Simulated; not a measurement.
**KCaBr3: from a guess to a relaxed structure**

Where does this trial cell of KCaBr3 go when cell and atoms are let free?

Program: an electronic-structure code. Level of theory: DFT PBE, scalar-relativistic, plane waves, PAW. These are calculated values, not measurements.

## 1. Starting point

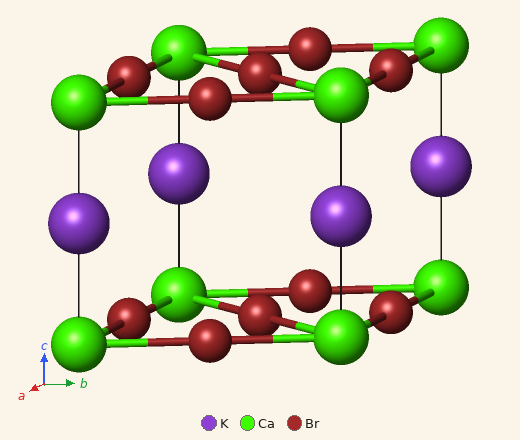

Start, viewed slightly off an axis; potassium purple, calcium green, bromine red. Atoms on the faces are drawn again on the opposite ones.

Structure file:

```
K Ca Br
1.0
     6.42723    0.00000    0.00000
    -3.21361    5.56614    0.00000
     0.00000    0.00000    6.00404
K Ca Br
1 1 3
Direct
  0.00000 0.00000 0.50000
  0.00000 0.00000 0.00000
  0.50000 0.00000 0.00000
  0.00000 0.50000 0.00000
  0.50000 0.50000 0.00000
```

A structure generator made this guess: random cell by space group and Wyckoff sites (P6/mmm, No. 191). Lengths come from tabulated atomic sizes and are only a guess.

## 2. A first look at the guess

Input file input.yaml:

```yaml
crystal:
  lattice:
    - [6.42722931, 0.0, 0.0]
    - [-3.21361465, 5.56614386, 0.0]
    - [0.0, 0.0, 6.00404345]
  atoms:
    - { symbol: K, position: [0.0, 0.0, 0.5] }
    - { symbol: Ca, position: [0.0, 0.0, 0.0] }
    - { symbol: Br, position: [0.5, 0.0, 0.0] }
    - { symbol: Br, position: [0.0, 0.5, 0.0] }
    - { symbol: Br, position: [0.5, 0.5, 0.0] }
basis:
  ecutwfc: 420
kpoints:
  mp_grid: { grid: [3, 3, 4] }
hamiltonian:
  xc: pbe
scf:
  occupations: { method: gaussian, width: 0.1 }
  lower_state_search: "off"
output:
  forces: true
  stress: true
  eigenvalues: true
```

The run is started by

```
$ dft run input.yaml --threads 1 --pin off --max-ram 2560MiB --backend cpu --events-out ev --progress --plain --runs-dir out
```

What it wrote (excerpt; [...] marks lines left out):

```text
Warning: RAYON_NUM_THREADS=1 ignored (pool sized by the plan → 1); use --threads N
[...]
Pseudopotentials: kind: paw
Pseudopotential: K, paw, valence charge 9, recommended cutoff 420 eV (normal), K.paw
Pseudopotential: Ca, paw, valence charge 10, recommended cutoff 420 eV (normal), Ca.paw
Pseudopotential: Br, paw, valence charge 7, recommended cutoff 420 eV (normal), Br.paw
Functional definition: PBE
[...]
Crystal: 5 atoms, lattice volume = 214.794 Å³
Basis set: ecut = 420 eV, 4185 PW (Γ), exchange–correlation on 90×90×90 points (8 copies of the dense FFT grid, shifted against one another)
Bands: 25, of which v1, the nominal top of the filled ones, is band 20 counted from 1 (19 counted from 0)
Symmetry: 24 space group operations
Space group: P6/mmm (ITA 191), of the structure as read, at distance tolerance 6.0e-5 Å
k-points: 9 of 36
[...]
SCF iter   1: F=—  HF=-11707.391609 eV  |F-HF|=—  |Δ(HF+E_count)|=         —  Δρ=5.58e-3  dr2=1.99e-1  ethr=1.77e-3  ⟨swp⟩=10.4  Hψ=1423  notcnv=0
[...]
SCF iter   8: F=-11707.358944 eV  HF=-11707.358944 eV  |F-HF|=4.56e-8  |Δ(HF+E_count)|=   3.33e-7  Δρ=4.15e-6  dr2=8.06e-8  ethr=2.50e-10  ⟨swp⟩=6.7  Hψ=1178  notcnv=0
[...]
SCF converged after 8 iterations
Free energy (F): -11707.358944 eV
[...]
E sigma→0 (E₀):  -11707.346554 eV
Entropy (-TS):   -0.024780 eV (-4.956 meV/atom)
Fermi energy:    2.913814 eV
[...]
--- Forces (eV/Å), atoms counted from 1 ---
  atom   1  K      0.00000000     0.00000000     0.00000000
  atom   2  Ca     0.00000000     0.00000000     0.00000000
  atom   3  Br     0.00000000     0.00000000     0.00000000
  atom   4  Br     0.00000000     0.00000000     0.00000000
  atom   5  Br     0.00000000     0.00000000     0.00000000
[...]
--- Stress (GPa, compression-positive) ---
       -0.201215      -0.000000       0.000000
       -0.000000      -0.201215       0.000000
        0.000000       0.000000       3.873263
  P = ⅓ Tr σ = 1.1569 GPa (11.569 kbar)
--- Band table (eV; the first three rows and the last of 9) ---
  k-point 0: bands = ["-39.8795", "-30.2169", "-21.1423", "-20.7564", "-20.7564", "-13.8742", "-13.5815", "-13.5815", "-12.1928", "-11.1585", "-11.1585", "-1.6901", "-1.2456", "-1.2456", "-0.4372", "0.8736", "0.8736", "1.7113", "2.3412", "2.9971", "2.9971", "3.9727", "3.9727", "4.5523", "5.1729"]
[...]
```

Wall time 3.4 s (1 thread of Arm Neoverse V1, shared host); peak memory 0.41 GiB.

Read-out: pressure 1.2 GPa, largest force 0.00 eV/Å, gap on this mesh none (metal). A guess like this is first relaxed loosely on the coarse mesh.

## 3. Rough relaxation on the coarse mesh

input.yaml, as its differences from that of step 2:

```diff
@@ -24 +24,6 @@
   eigenvalues: true
+relax:
+  adjacent_minimum: "off"
+  f_tol: 0.04
+  max_steps: 70
+  cell: { stress_tol: 0.4 }
```

The run is started by

```
$ dft run input.yaml --threads 1 --pin off --max-ram 2560MiB --backend cpu --events-out ev --progress --plain --runs-dir out
```

What it wrote:

```text
Warning: RAYON_NUM_THREADS=1 ignored (pool sized by the plan → 1); use --threads N
Engine: dft, aarch64-unknown-linux-gnu
Pseudopotentials: kind: paw
Pseudopotential: K, paw, valence charge 9, recommended cutoff 420 eV (normal), K.paw
Pseudopotential: Ca, paw, valence charge 10, recommended cutoff 420 eV (normal), Ca.paw
Pseudopotential: Br, paw, valence charge 7, recommended cutoff 420 eV (normal), Br.paw
Functional definition: PBE
  parameter kappa = 0.804
  parameter beta = 0.06672455060314922
  exchange = pbe_x(kappa = kappa, mu = beta*pi^2/3)
  correlation = pbe_c(beta = beta)
Crystal: 5 atoms, lattice volume = 214.794 Å³
Basis set: ecut = 420 eV, 4185 PW (Γ), exchange–correlation on 90×90×90 points (8 copies of the dense FFT grid, shifted against one another)
Bands: 25, of which v1, the nominal top of the filled ones, is band 20 counted from 1 (19 counted from 0)
Symmetry: 24 space group operations
Space group: P6/mmm (ITA 191), of the structure as read, at distance tolerance 6.0e-5 Å
k-points: 9 of 36
Non-local potential: K, projectors of the file, l = 0: 3, l = 1: 2, l = 2: 2
Non-local potential: Ca, projectors of the file, l = 0: 3, l = 1: 2, l = 2: 2
Non-local potential: Br, projectors of the file, l = 0: 2, l = 1: 2, l = 2: 2
PAW form: soft (Blöchl's): semilocal exchange-correlation on the pseudo side does not see the compensation charge
PAW one-centre angular grid: K, 110 points (default); XC on 64 Gauss nodes
PAW one-centre angular grid: Ca, 110 points (default); XC on 64 Gauss nodes
PAW one-centre angular grid: Br, 110 points (default); XC on 64 Gauss nodes
Initial density: superposition of atomic densities (neutral atoms: chi_scale 0, normalization atom), corrected by the library's trained network
Initial wavefunctions: pseudopotential atomic-orbital guess
Functional: x = pbe(κ = 0.804, μ = 0.2195149727645171), c = pbe(β = 0.06672455060314922)
SCF iter   1: F=—  HF=-11707.391609 eV  |F-HF|=—  |Δ(HF+E_count)|=         —  Δρ=5.58e-3  dr2=1.99e-1  ethr=1.77e-3  ⟨swp⟩=10.4  Hψ=1423  notcnv=0
preconditioner: auto → LDOS  [insulator: Δε(μ)=0.196 eV  Ē_g=4.158 eV  σ=0.100 eV  W_gap=0.81  n_scr=26 (ndim 8)  ℏωp=10.7 eV  f_vac=0.251  D(μ)=5.03/eV (n_scr^D=26)  ε∞_Penn≈7.7  β→1.0]
SCF iter   2: F=—  HF=-11707.377045 eV  |F-HF|=—  |Δ(HF+E_count)|=   1.46e-2  Δρ=4.85e-3  dr2=1.85e-1  ethr=4.97e-4  ⟨swp⟩=2.7  Hψ=415  notcnv=0  defer=3
SCF iter   3: F=—  HF=-11707.360337 eV  |F-HF|=—  |Δ(HF+E_count)|=   1.67e-2  Δρ=1.52e-3  dr2=1.60e-2  ethr=4.62e-4  ⟨swp⟩=2.0  Hψ=240  notcnv=0  defer=3
SCF iter   4: F=—  HF=-11707.359001 eV  |F-HF|=—  |Δ(HF+E_count)|=   1.34e-3  Δρ=1.84e-4  dr2=1.18e-4  ethr=4.00e-5  ⟨swp⟩=1.1  Hψ=231  notcnv=0  defer=3
SCF iter   5: F=—  HF=-11707.359044 eV  |F-HF|=—  |Δ(HF+E_count)|=   4.34e-5  Δρ=1.14e-4  dr2=7.91e-5  ethr=2.94e-7  ⟨swp⟩=2.0  Hψ=349  notcnv=0  defer=3
SCF iter   6: F=—  HF=-11707.358944 eV  |F-HF|=—  |Δ(HF+E_count)|=   1.00e-4  Δρ=7.01e-5  dr2=3.08e-5  ethr=1.98e-7  ⟨swp⟩=1.4  Hψ=229  notcnv=0  defer=3
SCF iter   7: F=—  HF=-11707.358943 eV  |F-HF|=—  |Δ(HF+E_count)|=   8.19e-7  Δρ=2.13e-5  dr2=2.02e-6  ethr=7.69e-8  ⟨swp⟩=1.7  Hψ=231  notcnv=0  defer=3
SCF iter   8: F=-11707.358944 eV  HF=-11707.358944 eV  |F-HF|=4.77e-8  |Δ(HF+E_count)|=   3.38e-7  Δρ=4.18e-6  dr2=8.30e-8  ethr=2.50e-10  ⟨swp⟩=6.6  Hψ=1169  notcnv=0
SCF 1 converged in 8 iterations: F = -11707.358944 eV  dr2 = 8.30e-8
relax step   1: F+E_penalty+E_count = -11707.35894372 eV  Δ(F+E_penalty+E_count) = +0.000e0 eV  max|allowed force component| = 3.313e-30 eV/Å  Δτ_max = 0.0000 Å  P = +1.157 GPa  Ω = 214.794 Å³  (8 SCF iters, dr2 threshold 1.00e-7 eV, accepted)
Crystal: 5 atoms, lattice volume = 224.240 Å³
Basis set: ecut = 420 eV, 4389 PW (Γ), exchange–correlation on 90×90×90 points (8 copies of the dense FFT grid, shifted against one another)
Initial density: handed on by an earlier stage of this run
Initial wavefunctions: those handed on with the density
iter 1 solved again at ethr=3.06e-4 eV; its pass at ethr=3.10e-3 eV (dr2=1.22e-1 eV) is discarded
SCF iter   1: F=—  HF=-11707.585965 eV  |F-HF|=—  |Δ(HF+E_count)|=         —  Δρ=4.00e-3  dr2=1.25e-1  ethr=3.06e-4  ⟨swp⟩=1.0  Hψ=1308  notcnv=0
preconditioner: auto → LDOS  [metal: Δε(μ)=0.054 eV  Ē_g=4.466 eV  σ=0.100 eV  W_gap=0.28  n_scr=28 (ndim 8)  ℏωp=10.5 eV  f_vac=0.256  D(μ)=5.14/eV (n_scr^D=28)  β→1.0]
SCF iter   2: F=—  HF=-11707.570642 eV  |F-HF|=—  |Δ(HF+E_count)|=   1.53e-2  Δρ=1.11e-3  dr2=3.84e-3  ethr=3.06e-4  ⟨swp⟩=2.0  Hψ=268  notcnv=0
SCF iter   3: F=—  HF=-11707.571953 eV  |F-HF|=—  |Δ(HF+E_count)|=   1.31e-3  Δρ=8.31e-4  dr2=4.25e-3  ethr=9.61e-6  ⟨swp⟩=2.0  Hψ=311  notcnv=0
SCF iter   4: F=—  HF=-11707.571750 eV  |F-HF|=—  |Δ(HF+E_count)|=   2.03e-4  Δρ=2.00e-4  dr2=1.36e-4  ethr=9.61e-6  ⟨swp⟩=2.0  Hψ=264  notcnv=0
SCF iter   5: F=—  HF=-11707.571692 eV  |F-HF|=—  |Δ(HF+E_count)|=   5.76e-5  Δρ=6.99e-5  dr2=2.34e-5  ethr=3.41e-7  ⟨swp⟩=2.2  Hψ=399  notcnv=0
SCF iter   6: F=—  HF=-11707.571695 eV  |F-HF|=—  |Δ(HF+E_count)|=   2.60e-6  Δρ=1.60e-5  dr2=1.08e-6  ethr=5.85e-8  ⟨swp⟩=2.3  Hψ=383  notcnv=0
SCF iter   7: F=-11707.571695 eV  HF=-11707.571695 eV  |F-HF|=2.32e-9  |Δ(HF+E_count)|=   6.23e-8  Δρ=4.58e-6  dr2=4.14e-8  ethr=1.25e-9  ⟨swp⟩=7.6  Hψ=1006  notcnv=0
SCF 2 converged in 7 iterations: F = -11707.571695 eV  dr2 = 4.14e-8
relax step   2: F+E_penalty+E_count = -11707.57169494 eV  Δ(F+E_penalty+E_count) = -2.128e-1 eV  max|allowed force component| = 6.548e-30 eV/Å  Δτ_max = 0.0000 Å  P = +0.951 GPa  Ω = 224.240 Å³  energy of the carried Pulay correction = -3.372e-4 eV  (7 SCF iters, dr2 threshold 5.00e-7 eV, accepted)
Crystal: 5 atoms, lattice volume = 235.359 Å³
Basis set: ecut = 420 eV, 4595 PW (Γ), exchange–correlation on 90×90×90 points (8 copies of the dense FFT grid, shifted against one another)
iter 1 solved again at ethr=4.26e-4 eV; its pass at ethr=3.10e-3 eV (dr2=1.70e-1 eV) is discarded
SCF iter   1: F=—  HF=-11707.736260 eV  |F-HF|=—  |Δ(HF+E_count)|=         —  Δρ=4.38e-3  dr2=1.74e-1  ethr=4.26e-4  ⟨swp⟩=1.0  Hψ=1311  notcnv=0
preconditioner: auto → LDOS  [metal: Δε(μ)=0.056 eV  Ē_g=4.469 eV  σ=0.100 eV  W_gap=0.30  n_scr=28 (ndim 8)  ℏωp=10.3 eV  f_vac=0.273  D(μ)=5.13/eV (n_scr^D=28)  β→1.0]
SCF iter   2: F=—  HF=-11707.714013 eV  |F-HF|=—  |Δ(HF+E_count)|=   2.22e-2  Δρ=1.19e-3  dr2=4.36e-3  ethr=4.26e-4  ⟨swp⟩=2.1  Hψ=280  notcnv=0
SCF iter   3: F=—  HF=-11707.715259 eV  |F-HF|=—  |Δ(HF+E_count)|=   1.25e-3  Δρ=8.07e-4  dr2=4.41e-3  ethr=1.09e-5  ⟨swp⟩=2.1  Hψ=330  notcnv=0
SCF iter   4: F=—  HF=-11707.714897 eV  |F-HF|=—  |Δ(HF+E_count)|=   3.62e-4  Δρ=2.19e-4  dr2=2.29e-4  ethr=1.09e-5  ⟨swp⟩=1.9  Hψ=247  notcnv=0
SCF iter   5: F=—  HF=-11707.714825 eV  |F-HF|=—  |Δ(HF+E_count)|=   7.23e-5  Δρ=7.31e-5  dr2=3.41e-5  ethr=5.72e-7  ⟨swp⟩=2.4  Hψ=373  notcnv=0
SCF iter   6: F=—  HF=-11707.714825 eV  |F-HF|=—  |Δ(HF+E_count)|=   1.55e-7  Δρ=2.21e-5  dr2=3.60e-6  ethr=8.52e-8  ⟨swp⟩=1.8  Hψ=283  notcnv=0
SCF iter   7: F=-11707.714824 eV  HF=-11707.714824 eV  |F-HF|=2.05e-7  |Δ(HF+E_count)|=   4.20e-7  Δρ=7.42e-6  dr2=3.07e-7  ethr=1.25e-9  ⟨swp⟩=7.7  Hψ=1072  notcnv=0
SCF 3 converged in 7 iterations: F = -11707.714824 eV  dr2 = 3.07e-7
relax step   3: F+E_penalty+E_count = -11707.71482416 eV  Δ(F+E_penalty+E_count) = -1.431e-1 eV  max|allowed force component| = 5.627e-30 eV/Å  Δτ_max = 0.0000 Å  P = +0.638 GPa  Ω = 235.359 Å³  energy of the carried Pulay correction = -7.169e-4 eV  (7 SCF iters, dr2 threshold 5.00e-7 eV, accepted)
[... 12 lines left out ...]
relax step   4: F+E_penalty+E_count = -11707.80169171 eV  Δ(F+E_penalty+E_count) = -8.687e-2 eV  max|allowed force component| = 4.365e-30 eV/Å  Δτ_max = 0.0000 Å  P = +0.339 GPa  Ω = 246.986 Å³  energy of the carried Pulay correction = -1.094e-3 eV  (7 SCF iters, dr2 threshold 5.00e-7 eV, accepted)
[... 12 lines left out ...]
relax step   5: F+E_penalty+E_count = -11707.83988330 eV  Δ(F+E_penalty+E_count) = -3.819e-2 eV  max|allowed force component| = 1.324e-29 eV/Å  Δτ_max = 0.0000 Å  P = +0.065 GPa  Ω = 258.594 Å³  energy of the carried Pulay correction = -1.452e-3 eV  (7 SCF iters, dr2 threshold 5.00e-7 eV, accepted)
[... 11 lines left out ...]
relax step   6: F+E_penalty+E_count = -11707.85292024 eV  Δ(F+E_penalty+E_count) = -1.304e-2 eV  max|allowed force component| = 7.198e-30 eV/Å  Δτ_max = 0.0000 Å  P = +0.151 GPa  Ω = 258.594 Å³  stress off target by 4.60e-1 GPa  SCF on the basis re-selected at this cell (its energy is not comparable with the rows above)  (6 SCF iters)
[... 13 lines left out ...]
relax step   7: F+E_penalty+E_count = -11707.86619659 eV  Δ(F+E_penalty+E_count) = -1.328e-2 eV  max|allowed force component| = 1.509e-29 eV/Å  Δτ_max = 0.0000 Å  P = +0.052 GPa  Ω = 265.903 Å³  energy of the carried Pulay correction = -2.305e-4 eV  (7 SCF iters, dr2 threshold 5.00e-7 eV, accepted)
[... 13 lines left out ...]
relax step   8: F+E_penalty+E_count = -11707.86878645 eV  Δ(F+E_penalty+E_count) = -2.590e-3 eV  max|allowed force component| = 2.117e-30 eV/Å  Δτ_max = 0.0000 Å  P = +0.002 GPa  Ω = 270.408 Å³  energy of the carried Pulay correction = -3.797e-4 eV  (8 SCF iters, accepted)
Basis set: ecut = 420 eV, 5293 PW (Γ), exchange–correlation on 90×90×108 points (8 copies of the dense FFT grid, shifted against one another)
iter 1 solved again at ethr=1.84e-6 eV; its pass at ethr=3.10e-3 eV (dr2=7.35e-4 eV) is discarded
SCF iter   1: F=—  HF=-11707.869102 eV  |F-HF|=—  |Δ(HF+E_count)|=         —  Δρ=2.41e-5  dr2=2.15e-7  ethr=1.84e-6  ⟨swp⟩=3.0  Hψ=1977  notcnv=0
eigensolver tolerance schedule: the retry pair's looser diagonalisation over-reported the residual by 3414.97 of it (diagonalisation noise at an unbounded share of the residual, at the tolerance the schedule requests for it); recorded, not acted on — ethr = c·dr2/N_el stays at c = 1.0e-1
preconditioner: auto → LDOS  [insulator: Δε(μ)=0.177 eV  Ē_g=4.168 eV  σ=0.100 eV  W_gap=0.79  n_scr=28 (ndim 8)  ℏωp=9.6 eV  f_vac=0.315  D(μ)=5.61/eV (n_scr^D=22)  ε∞_Penn≈6.3  β→1.0]
SCF iter   2: F=—  HF=-11707.869073 eV  |F-HF|=—  |Δ(HF+E_count)|=   2.88e-5  Δρ=3.45e-6  dr2=4.24e-8  ethr=5.38e-10  ⟨swp⟩=3.6  Hψ=558  notcnv=0
SCF iter   3: F=-11707.869073 eV  HF=-11707.869073 eV  |F-HF|=7.48e-10  |Δ(HF+E_count)|=   6.34e-9  Δρ=5.99e-7  dr2=7.51e-10  ethr=8.00e-12  ⟨swp⟩=7.1  Hψ=1223  notcnv=0
SCF 9 converged in 3 iterations: F = -11707.869073 eV  dr2 = 7.51e-10
relax step   9: F+E_penalty+E_count = -11707.86907349 eV  Δ(F+E_penalty+E_count) = -2.870e-4 eV  max|allowed force component| = 4.835e-30 eV/Å  Δτ_max = 0.0000 Å  P = +0.000 GPa  Ω = 270.408 Å³  stress off target by 2.42e-2 GPa  SCF on the basis re-selected at this cell (its energy is not comparable with the rows above)  (3 SCF iters)
basis re-selected at this cell: Δ(F+E_penalty+E_count) = -2.870e-4 eV, ΔP = -0.002 GPa vs the last step (what re-selecting the basis moved, of the pressure what is left beyond the Pulay correction that the steps carried, after the strain that the cell walked since its last selection, with what the two solves' SCF thresholds leave and, on support functions, any second-order correction that the steps lacked; it is no measure of the basis error at this ecutwfc). The dense FFT grid was sized anew with the basis: this SCF ran on 45×45×54 points, the steps before it on 45×45×48, so part of this shift can come from that change (see relax.cell in the input reference). This SCF's stress stands 2.42e-2 GPa from its target on what of the cell is left free (relax.cell.stress_tol is 4.00e-1 GPa) and its largest allowed force component is 4.84e-30 eV/Å (relax.f_tol is 4.00e-2 eV/Å): within both
SCF converged after 3 iterations
Free energy (F): -11707.869073 eV
Harris-Foulkes:  -11707.869073 eV  (|F-HF|=7.48e-10)
Internal energy: -11707.841045 eV  (E = F + TS)
E sigma→0 (E₀):  -11707.855059 eV
Entropy (-TS):   -0.028029 eV (-5.606 meV/atom)
Fermi energy:    1.897866 eV
--- Per-component energies (eV) ---
  E_band       = -449.465842
  E_kinetic    = 927.725409
  E_local      = -3157.389781  (includes V_loc(G=0)·N_el)
  E_nonlocal   = 287.048268
  E_hartree    = 1132.326801
  E_xc         = -1063.258587
  E_vxc        = -643.279789  (∫ρ·V_xc dr)
  E_paw        = -8380.123421  (= ΣΔE_a)
  E_vpaw       = -128.224666  (= ΣTr[D̂ρ^β])
  E_aug_tail   = -0.000009  (compensation charges beyond the density's cutoff)
  E_ewald      = -1454.169724
  E_smearing   = -0.028029  (= −TS)
  E_closure    = 0.000000  (closes the sum)
  Σ components = -11707.869073   (vs F -11707.869073, Δ=0.00e0)
--- Forces (eV/Å), atoms counted from 1 ---
  atom   1  K     -0.00000000    -0.00000000     0.00000000
  atom   2  Ca    -0.00000000     0.00000000     0.00000000
  atom   3  Br    -0.00000000     0.00000000     0.00000000
  atom   4  Br     0.00000000    -0.00000000     0.00000000
  atom   5  Br    -0.00000000    -0.00000000     0.00000000
  max |Σ_I F_I| component: 1.00e-29 eV/Å
--- Stress (GPa, compression-positive) ---
       -0.011713      -0.000000      -0.000000
       -0.000000      -0.011713      -0.000000
       -0.000000      -0.000000       0.024189
  P = ⅓ Tr σ = 0.0003 GPa (0.003 kbar)
--- Band table (eV; the first three rows and the last of 9) ---
  k-point 0: bands = ["-40.8516", "-31.2818", "-21.9929", "-21.7263", "-21.7263", "-14.7892", "-14.7171", "-14.7171", "-13.1011", "-12.1029", "-12.1029", "-2.5918", "-2.1082", "-2.1082", "-1.4341", "-0.0903", "-0.0903", "0.7734", "1.2741", "1.9947", "1.9947", "3.5324", "3.5324", "3.6511", "4.1607"]
  k-point 1: bands = ["-40.8516", "-31.2818", "-21.9927", "-21.7263", "-21.7263", "-14.7906", "-14.7171", "-14.7171", "-13.1008", "-12.1029", "-12.1029", "-2.5914", "-2.1089", "-2.1089", "-1.4746", "-0.0968", "-0.0968", "0.7735", "1.5968", "1.9944", "1.9944", "3.4100", "3.5866", "3.5866", "4.1272"]
  k-point 2: bands = ["-40.8516", "-31.2818", "-21.9924", "-21.7263", "-21.7263", "-14.7920", "-14.7171", "-14.7171", "-13.1005", "-12.1029", "-12.1029", "-2.5909", "-2.1095", "-2.1095", "-1.5124", "-0.1033", "-0.1033", "0.7735", "1.9942", "1.9942", "2.2849", "2.6182", "3.6461", "3.6461", "4.1744"]
  k-point 8: bands = ["-40.8516", "-31.2818", "-21.9924", "-21.7279", "-21.7279", "-14.7918", "-14.7176", "-14.7176", "-12.6258", "-12.6258", "-12.1161", "-2.1602", "-1.5195", "-1.5195", "-0.8938", "-0.8938", "-0.2126", "-0.1928", "-0.1928", "1.2323", "2.7405", "2.8854", "4.0879", "4.0879", "4.8210"]
--- Relaxed structure (7 steps of the walk, 7 accepted, 2 SCFs on fresh bases) ---
  F+E_penalty+E_count = -11707.86907349 eV   max|allowed force component| = 4.835e-30 eV/Å   (the final SCF, on the basis selected at the relaxed cell)
  cell:  # Å, volume = 270.4084 Å³
    - [6.458196958176393, -2.9006605685159446e-9, 1.344438590734573e-26]
    - [-3.229098476576151, 5.592962629874476, -2.592303853266517e-17]
    - [2.3169938202286054e-33, -2.796245544541939e-17, 7.48629524204012]
  atoms:
    - { symbol: K, position: [1.925929944387236e-34, -3.851859888774472e-34, 0.5] }
    - { symbol: Ca, position: [-4.276672062103874e-36, 2.613362340573444e-36, -2.3182538441796384e-69] }
    - { symbol: Br, position: [0.5, 4.4892874193980326e-45, 1.793662034335766e-43] }
    - { symbol: Br, position: [-2.7755575615628914e-17, 0.5, -3.851859888774472e-34] }
    - { symbol: Br, position: [0.5, 0.5, -3.851859888774472e-34] }
```

Run time: 32 s. Hardware: 1 thread of Arm Neoverse V1, shared host; peak memory 0.45 GiB.

The steps of the relaxation:

| step | energy from step 1 (eV/cell) | largest force component (eV/Å) | pressure (GPa) | volume (Å³) |
| --- | --- | --- | --- | --- |
| 1 | 0.0000 | 0.0000 | 1.16 | 214.79 |
| 2 | -0.2128 | 0.0000 | 0.95 | 224.24 |
| 3 | -0.3559 | 0.0000 | 0.64 | 235.36 |
| 4 | -0.4427 | 0.0000 | 0.34 | 246.99 |
| 5 | -0.4809 | 0.0000 | 0.07 | 258.59 |
| 6 | -0.4940 | 0.0000 | 0.15 | 258.59 |
| 7 | -0.5073 | 0.0000 | 0.05 | 265.90 |
| 8 | -0.5098 | 0.0000 | 0.00 | 270.41 |
| 9 | -0.5101 | 0.0000 | 0.00 | 270.41 |

Step 1 is the start. Steps 6, 9 each repeat the geometry before them on a plane-wave basis chosen anew, so the energy can jump there without any move.

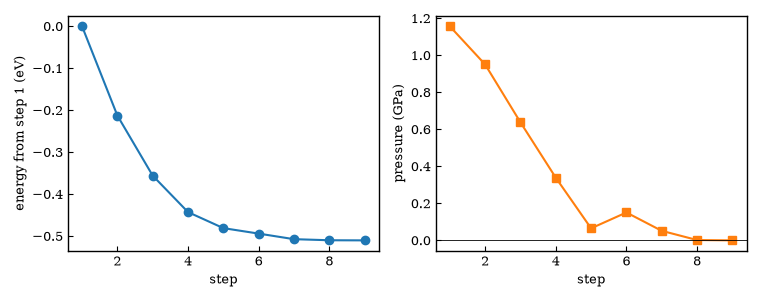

Energy and pressure along the relaxation.

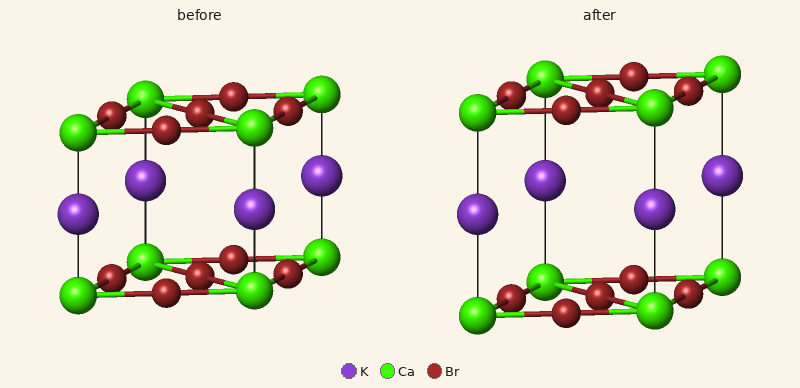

The structure before (left) and after (right) the relaxation, drawn at the same scale.

|  | before | after | change |
| --- | --- | --- | --- |
| a (Å) | 6.427 | 6.458 | +0.5 % |
| b (Å) | 6.427 | 6.458 | +0.5 % |
| c (Å) | 6.004 | 7.486 | +24.7 % |
| volume (Å³/atom) | 42.96 | 54.08 | +25.9 % |
| shortest distance (Å) | 3.002 | 3.229 | +7.6 % |
| space group (0.01 Å) | P6/mmm | P6/mmm | same |

Forces and stress were held to the start's 24 operations: a distortion of lower symmetry was not tested.

(Continued in part 2 of 2.)
